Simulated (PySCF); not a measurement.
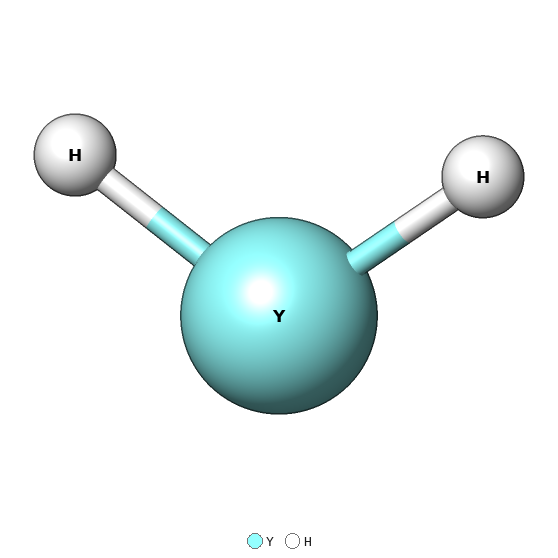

The species has charge +1 and is a spin singlet. Computed geometry: wB97X/def2-TZVP with core potentials optimisation. Level of theory: RKS-based ωB97X, Y def2-TZVP with ECP28, H def2-TZVP; scalar-relativistic core potentials; density fitting (PySCF 2.14.0).

Q: What is the mean static polarisability?

A: 33.6 bohr³.

Q: Give the HOMO–LUMO gap at this level.

A: 9.62 eV.

Q: Estimate the HOMO energy (Kohn–Sham orbital).

A: −15.21 eV.

The search tried a few shapes and spins; others may lie lower.

Time and hardware: the PySCF run behind this (3 atoms in its input) took 6.2 s of wall time on 2 threads of AMD EPYC 9R45 (Zen 5). The host was shared with other jobs.
